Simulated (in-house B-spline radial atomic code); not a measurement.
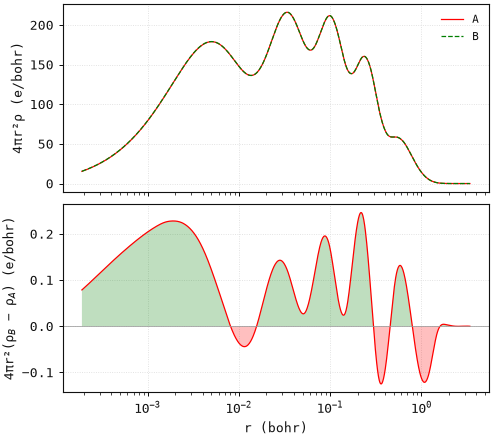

The Db¹⁸⁺ ion in [Xe] 4f14 5d10 5f7 6s2 (high spin) was computed by two methods: AM05; OLYP. Both runs are scalar-relativistic, spin-polarised and spherical. Computed with an in-house B-spline radial code.

The plot shows both radial densities and the radial density of run B less that of run A; on the logarithmic r axis, areas aren't charges.

A is AM05 and B is OLYP.

> Where does the charge move between the methods?

B holds 0.067 electrons more than A where the difference is positive (most at r = 0.22 bohr) and as many fewer where it is negative (most at r = 0.36 bohr), out of 87 electrons.

Timing: of two timed runs behind this, the shorter took 0.34 s of wall time and the longer 0.35 s, on one thread (processor not recorded).
